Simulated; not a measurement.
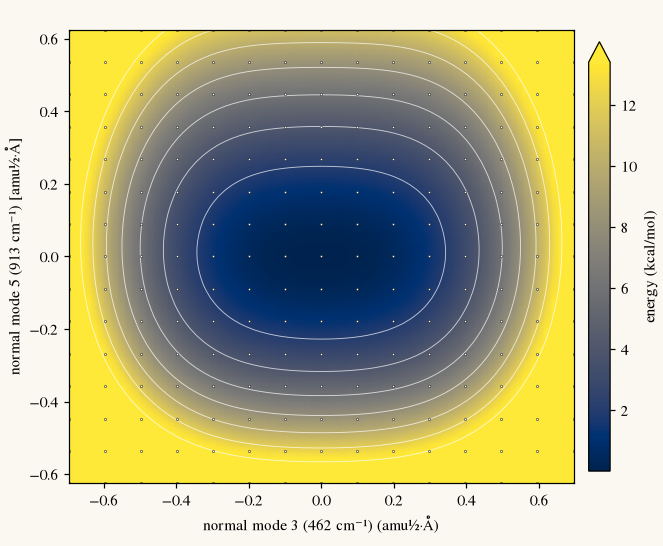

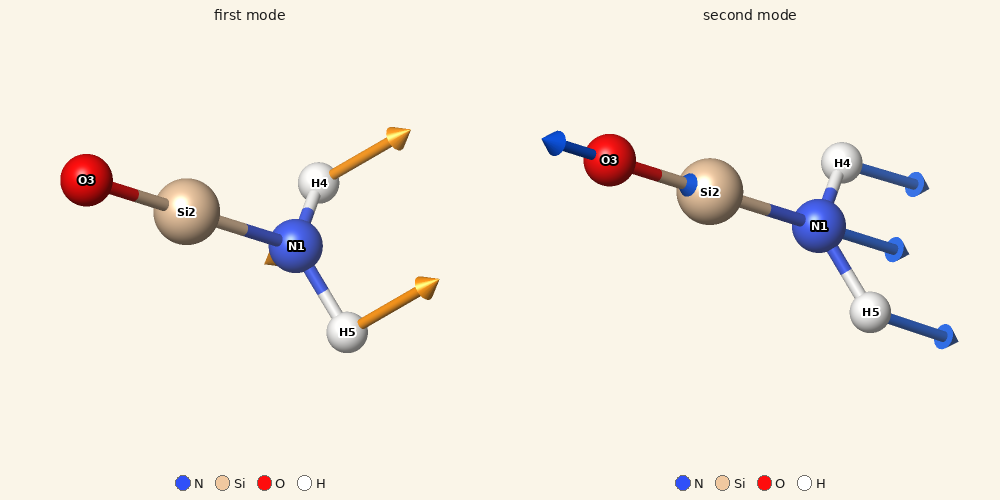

Energy landscape of H2NOSi, SMILES N[Si+]=O, charge +1. The first coordinate is: normal mode 3 (462 cm⁻¹); the second: normal mode 5 (913 cm⁻¹). Nothing is relaxed (straight displacements along the two mass-weighted modes). Grid: 15 × 15 points; 120 points were computed and 105 follow by symmetry. Energies are in kcal/mol, from the lowest grid point. Method: RKS PBE0-D4/def2-TZVP.

In the figure: a smooth colour map with a few white contour lines, dots at the grid points, one colour for all values above the top of the scale. Between grid points the surface is interpolated. The second picture is the structure at the lowest point

Summarise what can be read from the map.

Answer. The lowest grid point is at normal mode 3 (462 cm⁻¹) = 0.000 amu½·Å, normal mode 5 (913 cm⁻¹) = 0.000 amu½·Å. It is the only kind of minimum in the scanned range. The highest grid point, normal mode 3 (462 cm⁻¹) = −0.695 amu½·Å, normal mode 5 (913 cm⁻¹) = −0.625 amu½·Å, lies 35.1 kcal/mol above the lowest.

The whole map (120 points run) took 4.9 min on 1 thread of Arm Neoverse V2, with other jobs on the host.
